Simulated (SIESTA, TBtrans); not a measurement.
# Transport through 9 atomic layers of InAs(001), As-terminated, between W(100) leads (relaxed at zero bias, lead layers held)

A study of how the conductance of 9 atomic layers of InAs(001), As-terminated, between W(100) leads (relaxed at zero bias, lead layers held) changes with the level of theory. The current runs along the third cell vector; the first and last atoms are layers of the leads.

Method: PBE, numerical atomic orbitals (DZP), PseudoDojo norm-conserving files converted to PSML; other levels are named step by step, in the first sound run; inputs show where later runs differ, in SIESTA 5.4.2 and TBtrans 5.4.2.

## (1) The starting structure

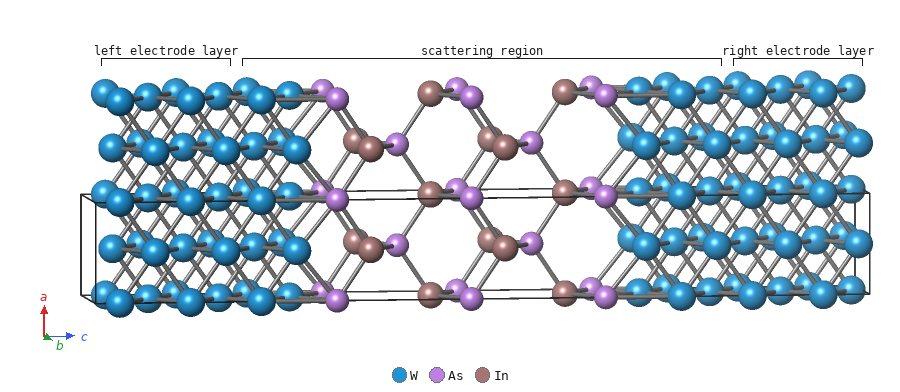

Start, viewed from the side, with the c axis across the page; tungsten blue, arsenic purple, indium brown. 2×1×1 cells are drawn. Some periodic images of atoms are drawn too.

The cell holds 35 atoms: 26 W, 5 As and 4 In. Its edges and angles: a = 4.497 Å, b = 4.497 Å, c = 34.785 Å, α = 90.0°, β = 90.0°, γ = 90.0°. Regions: left electrode layer, 8 atoms (8 W); scattering region, 19 atoms (10 W, 5 As and 4 In); right electrode layer, 8 atoms (8 W). The structure's axis is c.

## (2) Relaxation with the leads held

Contact distances set the coupling to the leads, so they are relaxed before any transport step; the lead layers are held so that they stay copies of the electrode cell.

RELAX.fdf reads:

```
SystemLabel RELAX
NumberOfAtoms 35
NumberOfSpecies 3
%block ChemicalSpeciesLabel
  1 74 W
  2 33 As
  3 49 In
%endblock ChemicalSpeciesLabel
LatticeConstant 1.0 Ang
%block LatticeVectors
  4.497199 0.000000 0.000000
  0.000000 4.497199 0.000000
  0.000000 0.000000 34.784923
%endblock LatticeVectors
AtomicCoordinatesFormat Ang
%block AtomicCoordinatesAndAtomicSpecies
  0.000000 0.000000 0.795000 1
  2.248600 2.248600 0.795000 1
  2.248600 0.000000 2.385000 1
  0.000000 2.248600 2.385000 1
  0.000000 0.000000 3.975000 1
  2.248600 2.248600 3.975000 1
  2.248600 0.000000 5.565000 1
  0.000000 2.248600 5.565000 1
  0.000000 0.000000 7.155000 1
  2.248600 2.248600 7.155000 1
  2.248600 0.000000 8.745000 1
  0.000000 2.248600 8.745000 1
  0.000000 0.000000 10.560461 2
  2.248600 0.000000 12.069711 3
  2.248600 2.248600 13.578961 2
  0.000000 2.248600 15.088211 3
  0.000000 0.000000 16.597461 2
  2.248600 0.000000 18.106711 3
  2.248600 2.248600 19.615961 2
  0.000000 2.248600 21.125211 3
  0.000000 0.000000 22.634461 2
  2.248600 0.000000 24.449923 1
  0.000000 2.248600 24.449923 1
  0.000000 0.000000 26.039923 1
  2.248600 2.248600 26.039923 1
  2.248600 0.000000 27.629923 1
  0.000000 2.248600 27.629923 1
  0.000000 0.000000 29.219923 1
  2.248600 2.248600 29.219923 1
  2.248600 0.000000 30.809923 1
  0.000000 2.248600 30.809923 1
  0.000000 0.000000 32.399923 1
  2.248600 2.248600 32.399923 1
  2.248600 0.000000 33.989923 1
  0.000000 2.248600 33.989923 1
%endblock AtomicCoordinatesAndAtomicSpecies
XC.Functional GGA
XC.Authors PBE
PAO.BasisSize DZP
PAO.EnergyShift 0.01 Ry
PAO.SplitNorm 0.15
Mesh.Cutoff 200 Ry
ElectronicTemperature 1200 K
Spin non-polarized
MaxSCFIterations 100
SCF.MustConverge false
SCF.DM.Tolerance 0.001
SCF.H.Tolerance 0.01 eV
SCF.Mixer.Method Pulay
SCF.Mixer.Weight 0.1
SCF.Mixer.History 8
WriteMullikenPop 1
%block kgrid.MonkhorstPack
  3 0 0 0.0
  0 3 0 0.0
  0 0 1 0.0
%endblock kgrid.MonkhorstPack
MD.TypeOfRun Broyden
MD.Steps 14
MD.MaxForceTol 0.1 eV/Ang
MD.MaxDispl 0.15 Ang
Geometry.Must.Converge false
WriteForces true
WriteMDXmol true
%block Geometry.Constraints
  atom [1 -- 8]
  atom [28 -- 35]
%endblock Geometry.Constraints
```

The run is started by

```console
$ OMP_NUM_THREADS=1 mpirun -n 4 siesta RELAX.fdf > relax.out
```

What it wrote:

```text
[set-up: chosen lines alone; mixer, timer, moment and ruler lines and repeats of a warning are left out throughout]
                           *  WELCOME TO SIESTA  *
reinit: Reading from file RELAX.fdf
reinit: System Label: RELAX
Semicore shell(s) with  8 electrons included in the valence for W
Semicore shell(s) with 10 electrons included in the valence for As
Semicore shell(s) with 10 electrons included in the valence for In
%block PAO.Basis                 # Define Basis set
# WARNING: This information might be incomplete!
W                     5                    # Species label, number of l-shells
 n=5   0   1                         # n, l, Nzeta
   2.777
   1.000
 n=6   0   2                         # n, l, Nzeta
   6.681      4.937
   1.000      1.000
 n=5   1   1                         # n, l, Nzeta
   3.293
   1.000
 n=6   1   1                         # n, l, Nzeta
   6.681
   1.000
 n=5   2   2                         # n, l, Nzeta
   5.647      3.913
   1.000      1.000
As                    4                    # Species label, number of l-shells
 n=4   0   2                         # n, l, Nzeta
   4.878      3.442
   1.000      1.000
 n=4   1   2                         # n, l, Nzeta
   6.330      4.543
   1.000      1.000
 n=3   2   1                         # n, l, Nzeta
   2.547
   1.000
 n=4   2   1                         # n, l, Nzeta
   6.330
   1.000
In                    4                    # Species label, number of l-shells
 n=5   0   2                         # n, l, Nzeta
   6.130      4.466
   1.000      1.000
 n=5   1   2                         # n, l, Nzeta
   8.345      6.217
   1.000      1.000
 n=4   2   1                         # n, l, Nzeta
   3.597
   1.000
 n=5   2   1                         # n, l, Nzeta
   8.345
   1.000
%endblock PAO.Basis
siesta: System type = bulk
initatomlists: Number of atoms, orbitals, and projectors:     35   656   994
redata: Spin configuration                          = none
redata: Mesh Cutoff                                 =   200.0000 Ry
redata: Max. number of SCF Iter                     =      100
Total number of electrons:   491.000000
siesta: k-grid: Number of k-points = 5
  [ 1 -- 8 ]
  [ 28 -- 35 ]
                        Begin Broyden opt. move =      0
Attempting to read DM from file... Failed...
InitMesh: MESH = 40 x 40 x 300 = 480000
InitMesh: Mesh cutoff (required, used) =   200.000   205.571 Ry
[...]
iscf     Eharris(eV)        E_KS(eV)     FreeEng(eV)     dDmax    Ef(eV) dHmax(eV)
   scf:    1   -74903.906236   -75173.547644   -75174.134615  1.136361 -2.396681 57.395003
   scf:    2   -16862.474985   -56612.428121   -56613.640434  2.564433 -3.904567829.987382
   scf:    3   -72246.323225   -75147.168386   -75147.637257  2.649559 -2.862284 76.305906
   scf:    4   -75314.492452   -75256.033794   -75256.571863  0.126976 -2.730828 35.193005
   scf:    5   -75292.955405   -75282.755306   -75283.387739  0.096863 -2.821153 12.700247
   scf:    6   -75280.972927   -75284.347487   -75284.990020  0.039810 -2.847270 10.945773
   scf:    7   -75290.017274   -75288.915450   -75289.576701  0.073066 -2.979377  4.722284
   scf:    8   -75291.675412   -75292.038265   -75292.668090  0.113108 -3.327470  3.996481
   scf:    9   -75290.347682   -75292.032000   -75292.703155  0.038240 -3.326175  5.528962
   scf:   10   -75291.938088   -75292.076409   -75292.756614  0.015429 -3.331147  5.538808
   scf:   11   -75289.239576   -75292.195310   -75292.841437  0.020105 -3.322762  5.200493
   scf:   12   -75292.782919   -75292.937660   -75293.605752  0.014393 -3.332596  0.512172
[... 127 or more further cycles, with the geometry moves between them ...]
   scf:   12   -75294.258542   -75294.258547   -75294.818281  0.000118 -3.245748  0.002702
SCF Convergence by DM+H criterion
max |DM_out - DM_in|         :     0.0001179827
max |H_out - H_in|      (eV) :     0.0027020648
SCF cycle converged after 12 iterations
[...]
siesta: E_KS(eV) =           -75294.2585
[...]
Max    0.197801    constrained
[...]
Begin Broyden opt. move =     10
[...]
InitMesh: MESH = 40 x 40 x 300 = 480000
InitMesh: Mesh cutoff (required, used) =   200.000   205.571 Ry
[...]
iscf     Eharris(eV)        E_KS(eV)     FreeEng(eV)     dDmax    Ef(eV) dHmax(eV)
   scf:    1   -75282.198785   -75290.382353   -75290.976268  0.034203 -3.223335 10.800952
   scf:    2   182177.480332    10350.621004    10349.976105  5.081857 -1.487571**********
   scf:    3   -75929.535269   -75282.258236   -75282.782006  5.077452 -3.288523 20.371014
   scf:    4   -75289.331303   -75292.573350   -75293.110935  0.057853 -3.285529  8.669730
   scf:    5   -75293.704196   -75294.186975   -75294.742060  0.032797 -3.250454  1.676883
   scf:    6   -75294.242601   -75294.248935   -75294.804780  0.007037 -3.247970  0.796164
   scf:    7   -75294.258713   -75294.254892   -75294.810606  0.001475 -3.246953  0.675643
   scf:    8   -75294.270615   -75294.263975   -75294.819538  0.001328 -3.245250  0.384064
   scf:    9   -75294.268795   -75294.268752   -75294.823898  0.001282 -3.243250  0.029974
   scf:   10   -75294.268849   -75294.268808   -75294.823926  0.000249 -3.243330  0.031352
   scf:   11   -75294.268677   -75294.268757   -75294.823960  0.000301 -3.243418  0.009598
SCF Convergence by DM+H criterion
max |DM_out - DM_in|         :     0.0003006367
max |H_out - H_in|      (eV) :     0.0095981631
SCF cycle converged after 11 iterations
[...]
siesta: E_KS(eV) =           -75294.2688
[...]
Max    0.094638    constrained
[...]
outcoor: Relaxed atomic coordinates (Ang):
[...]
siesta: Final energy (eV):
siesta:  Band Struct. =  -14512.028223
siesta:       Kinetic =   29266.717796
siesta:       Hartree =   81988.440438
siesta:         Edftu =       0.000000
siesta:       Eso     =       0.000000
siesta:    Ext. field =       0.000000
siesta:         Exch. =  -16035.202976
siesta:         Corr. =   -1087.121748
siesta:     Bulk bias =       0.000000
siesta:   Exch.-corr. =  -17122.324724
siesta:  Ion-electron = -196260.657156
siesta:       Ion-ion =   26833.554888
siesta:       Ekinion =       0.000000
siesta: D3 dispersion =       0.000000
siesta:         Total =  -75294.268757
siesta:         Fermi =      -3.243418
[...]
WARNING: BASIS_ENTHALPY and BASIS_HARRIS_ENTHALPY files are deprecated. They will be removed in future releases.
[...]
Job completed
Job completed
```

Wall time 9.9 min (4 MPI ranks of Arm Neoverse V1, shared host); peak memory 1.2 GiB.

Relaxation path:

```
step  energy less that of the first step (eV)
   1                                   0.0000
   2                                  -0.2485
   3                                  -0.8714
   4                                  -1.1763
   5                                  -1.1924
   6                                  -1.2840
   7                                  -1.2354
   8                                  -1.2966
   9                                  -1.3081
  10                                  -1.3057
```

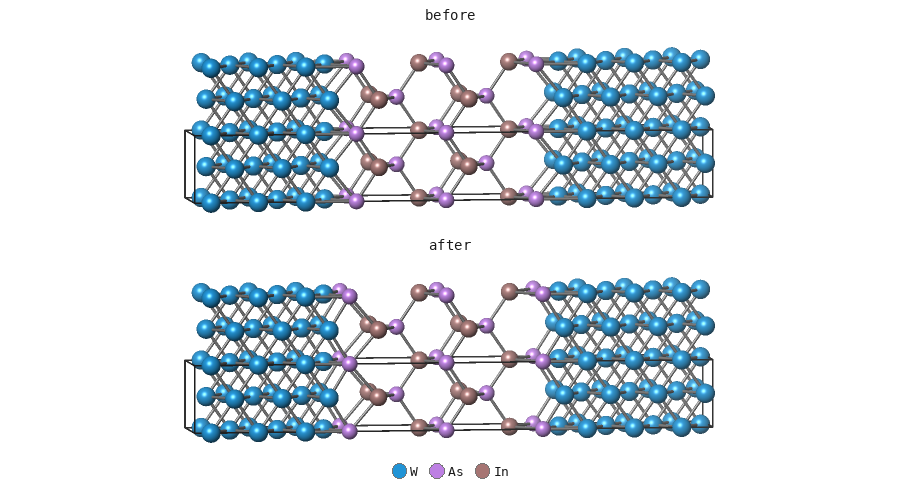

The structure before and after the relaxation, drawn at the same scale.

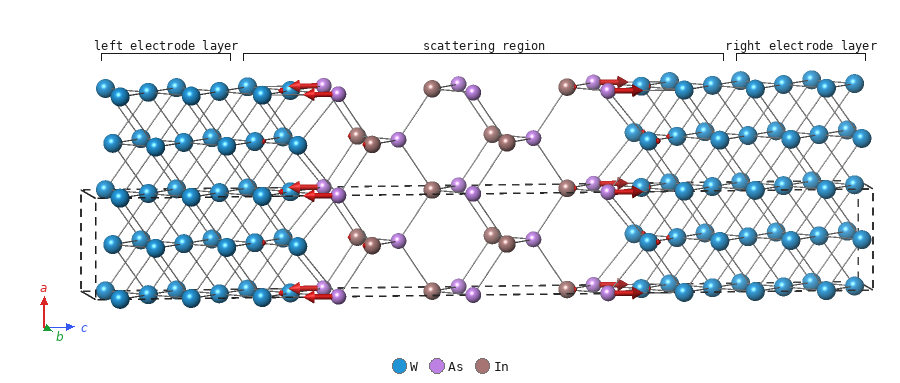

Displacements in the relaxation, exaggerated; the longest in the cell stands for 0.46 Å. 2×1×1 cells are drawn. Some periodic images of atoms are drawn too.

The atoms that moved most (Å):

```
atom     dx     dy      dz  length
As13  0.000  0.000  -0.456   0.456
As21  0.000  0.000   0.455   0.455
 W22  0.000  0.000   0.076   0.076
 W12  0.000  0.000  -0.071   0.071
 W10  0.000  0.000   0.058   0.058
 W25  0.000  0.000  -0.054   0.054
In20  0.000  0.000   0.048   0.048
In14  0.000  0.000  -0.042   0.042
```

The relaxed structure:

```xyz
35
Lattice="4.4972 0.0000 0.0000 0.0000 4.4972 0.0000 0.0000 0.0000 34.7849" Properties=species:S:1:pos:R:3 pbc="T T T"
W     0.0000    0.0000    0.7950
W     2.2486    2.2486    0.7950
W     2.2486    0.0000    2.3850
W     0.0000    2.2486    2.3850
W     0.0000    0.0000    3.9750
W     2.2486    2.2486    3.9750
W     2.2486    0.0000    5.5650
W     0.0000    2.2486    5.5650
W     0.0000    0.0000    7.1390
W     2.2486    2.2486    7.2132
W     2.2486    0.0000    8.7208
W     0.0000    2.2486    8.6738
As    0.0000    0.0000   10.1041
In    2.2486    0.0000   12.0273
As    2.2486    2.2486   13.5775
In    0.0000    2.2486   15.1092
As    0.0000    0.0000   16.6078
In    2.2486    0.0000   18.0999
As    2.2486    2.2486   19.6330
In    0.0000    2.2486   21.1735
As    0.0000    0.0000   23.0893
W     2.2486    0.0000   24.5255
W     0.0000    2.2486   24.4781
W     0.0000    0.0000   26.0625
W     2.2486    2.2486   25.9857
W     2.2486    0.0000   27.6407
W     0.0000    2.2486   27.6457
W     0.0000    0.0000   29.2199
W     2.2486    2.2486   29.2199
W     2.2486    0.0000   30.8099
W     0.0000    2.2486   30.8099
W     0.0000    0.0000   32.3999
W     2.2486    2.2486   32.3999
W     2.2486    0.0000   33.9899
W     0.0000    2.2486   33.9899
```

This step gave:

```yaml
free_energy: -75294.8240 eV
fermi_energy: -3.243 eV
orbitals: 656
largest_force_component_on_a_free_atom: 0.09464 eV/Å
geometry_steps: 11
```

The path lists 10 of the run's 11 geometries; the energy of the last one is missing from the table. From the first geometry to the last the energy changes by -1.32 eV.

## (3) Bulk run of the lead

This step: PBE, numerical atomic orbitals (DZP), PseudoDojo norm-conserving files converted to PSML; periodic bulk run (SIESTA 5.4.2).

System of this step: principal layer of the lead. The cell holds 8 atoms: 8 W. Cell: a = 4.497 Å, b = 4.497 Å, c = 6.360 Å, α = 90.0°, β = 90.0°, γ = 90.0°. The structure's axis is c.

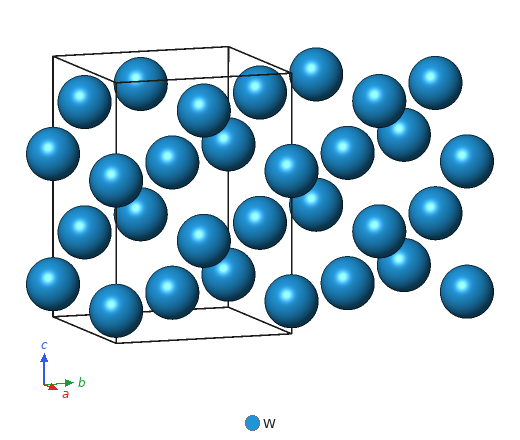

The cell of this step (tungsten blue). 1×2×1 cells are drawn. Some periodic images of atoms are drawn too.

The half-infinite leads enter through self-energies, which come from the Hamiltonian of one bulk principal layer. This run also gives the lead's Fermi level, to which the junction is matched.

ELEC.fdf reads:

```
SystemLabel ELEC
NumberOfAtoms 8
NumberOfSpecies 3
%block ChemicalSpeciesLabel
  1 74 W
  2 33 As
  3 49 In
%endblock ChemicalSpeciesLabel
LatticeConstant 1.0 Ang
%block LatticeVectors
  4.497199 0.000000 0.000000
  0.000000 4.497199 0.000000
  0.000000 0.000000 6.360000
%endblock LatticeVectors
AtomicCoordinatesFormat Ang
%block AtomicCoordinatesAndAtomicSpecies
  0.000000 0.000000 0.795000 1
  2.248600 2.248600 0.795000 1
  2.248600 0.000000 2.385000 1
  0.000000 2.248600 2.385000 1
  0.000000 0.000000 3.975000 1
  2.248600 2.248600 3.975000 1
  2.248600 0.000000 5.565000 1
  0.000000 2.248600 5.565000 1
%endblock AtomicCoordinatesAndAtomicSpecies
XC.Functional GGA
XC.Authors PBE
PAO.BasisSize DZP
PAO.EnergyShift 0.01 Ry
PAO.SplitNorm 0.15
Mesh.Cutoff 300 Ry
ElectronicTemperature 300 K
Spin non-polarized
MaxSCFIterations 200
SCF.MustConverge true
SCF.DM.Tolerance 0.0001
SCF.H.Tolerance 0.001 eV
SCF.Mixer.Method Pulay
SCF.Mixer.Weight 0.05
SCF.Mixer.History 10
WriteMullikenPop 1
%block kgrid.MonkhorstPack
  6 0 0 0.0
  0 6 0 0.0
  0 0 16 0.0
%endblock kgrid.MonkhorstPack
Diag.ParallelOverK true
TS.HS.Save true
TS.DE.Save true
```

The run is started by

```console
$ OMP_NUM_THREADS=1 mpirun -n 4 siesta ELEC.fdf > periodic.lead.out
```

What it wrote:

```text
[set-up: chosen lines alone; mixer, timer, moment and ruler lines and repeats of a warning are left out throughout]
                           *  WELCOME TO SIESTA  *
reinit: Reading from file ELEC.fdf
reinit: System Label: ELEC
Semicore shell(s) with  8 electrons included in the valence for W
Semicore shell(s) with 10 electrons included in the valence for As
Semicore shell(s) with 10 electrons included in the valence for In
%block PAO.Basis                 # Define Basis set
# WARNING: This information might be incomplete!
W                     5                    # Species label, number of l-shells
 n=5   0   1                         # n, l, Nzeta
   2.777
   1.000
 n=6   0   2                         # n, l, Nzeta
   6.681      4.937
   1.000      1.000
 n=5   1   1                         # n, l, Nzeta
   3.293
   1.000
 n=6   1   1                         # n, l, Nzeta
   6.681
   1.000
 n=5   2   2                         # n, l, Nzeta
   5.647      3.913
   1.000      1.000
As                    4                    # Species label, number of l-shells
 n=4   0   2                         # n, l, Nzeta
   4.878      3.442
   1.000      1.000
 n=4   1   2                         # n, l, Nzeta
   6.330      4.543
   1.000      1.000
 n=3   2   1                         # n, l, Nzeta
   2.547
   1.000
 n=4   2   1                         # n, l, Nzeta
   6.330
   1.000
In                    4                    # Species label, number of l-shells
 n=5   0   2                         # n, l, Nzeta
   6.130      4.466
   1.000      1.000
 n=5   1   2                         # n, l, Nzeta
   8.345      6.217
   1.000      1.000
 n=4   2   1                         # n, l, Nzeta
   3.597
   1.000
 n=5   2   1                         # n, l, Nzeta
   8.345
   1.000
%endblock PAO.Basis
siesta: System type = bulk
initatomlists: Number of atoms, orbitals, and projectors:      8   152   256
redata: Spin configuration                          = none
redata: Mesh Cutoff                                 =   300.0000 Ry
redata: Max. number of SCF Iter                     =      200
Total number of electrons:   112.000000
siesta: k-grid: Number of k-points = 312
Attempting to read DM from file... Failed...
InitMesh: MESH = 48 x 48 x 72 = 165888
InitMesh: Mesh cutoff (required, used) =   300.000   314.848 Ry
[...]
iscf     Eharris(eV)        E_KS(eV)     FreeEng(eV)     dDmax    Ef(eV) dHmax(eV)
   scf:    1   -16476.007935   -16500.896190   -16500.900417  1.044238 -1.955937  5.315237
   scf:    2   -16502.315312   -16501.611034   -16501.615949  0.023557 -2.026431  4.903682
   scf:    3   -16508.234701   -16505.693063   -16505.698401  0.251295 -2.965513  0.025599
   scf:    4   -16505.693938   -16505.694057   -16505.699251  0.006399 -2.942671  0.096520
   scf:    5   -16505.695919   -16505.695063   -16505.700224  0.009257 -2.963990  0.009950
   scf:    6   -16505.695061   -16505.695062   -16505.700224  0.000090 -2.963917  0.010441
   scf:    7   -16505.695079   -16505.695072   -16505.700236  0.000881 -2.967606  0.000272
mix: Pulay -- inversion failed, > SVD [rank/size] 3 / 6
   scf:    8   -16505.695073   -16505.695073   -16505.700236  0.000011 -2.967560  0.000140
SCF Convergence by DM+H criterion
max |DM_out - DM_in|         :     0.0000114353
max |H_out - H_in|      (eV) :     0.0001398775
SCF cycle converged after 8 iterations
[...]
siesta: E_KS(eV) =           -16505.6951
[...]
Max    0.000010    constrained
[...]
siesta: Final energy (eV):
siesta:  Band Struct. =   -3528.799060
siesta:       Kinetic =    4407.123558
siesta:       Hartree =    1755.993814
siesta:         Edftu =       0.000000
siesta:       Eso     =       0.000000
siesta:    Ext. field =       0.000000
siesta:         Exch. =   -3359.629701
siesta:         Corr. =    -244.122887
siesta:     Bulk bias =       0.000000
siesta:   Exch.-corr. =   -3603.752589
siesta:  Ion-electron =   -8968.692188
siesta:       Ion-ion =  -10096.367668
siesta:       Ekinion =       0.000000
siesta: D3 dispersion =       0.000000
siesta:         Total =  -16505.695073
siesta:         Fermi =      -2.967560
[...]
WARNING: BASIS_ENTHALPY and BASIS_HARRIS_ENTHALPY files are deprecated. They will be removed in future releases.
[...]
Mulliken Atomic Populations:
Atom #   charge [q] valence [e]  Species
     1     0.000002   13.999998  W
     2    -0.000002   14.000002  W
     3     0.000000   14.000000  W
     4     0.000000   14.000000  W
     5     0.000002   13.999998  W
     6    -0.000002   14.000002  W
     7     0.000000   14.000000  W
     8     0.000000   14.000000  W
--------------------
 Total     0.000000
[...]
Job completed
Job completed
```

Elapsed: 25 s, on 4 MPI ranks; peak memory 0.88 GiB.

This step gave:

| Item | Value |
| --- | --- |
| free energy | -16505.7002 eV |
| Fermi energy | -2.968 eV |
| orbitals | 152 |
| largest coupling past the next principal layer | 0 eV |

SIESTA lists orbital radii in bohr. The longest on the lead's atoms, 6.68 bohr, is 3.54 Å, so two such orbitals overlap up to 7.07 Å; the nearest atoms of layers two apart are 8.26 Å apart. The projectors of the pseudopotentials let the Hamiltonian reach a little farther than the overlap.

A principal layer may touch only the next one. The stored Hamiltonian has no element past the next layer.

(Continued in part 2 of 3.)

[Logs are printed without paths, hosts, clocks, repeated set-up lines and the standing remarks that a program may print on its own settings, such as how far it seeks lower states.]

[Hosts, paths, dates, database ids (printed as entryN), source tags and the programs' standing remarks are cut or masked in the printed files.]

[The hand estimate by Mott's formula is printed only where it lies within 25 % of the full integral.]
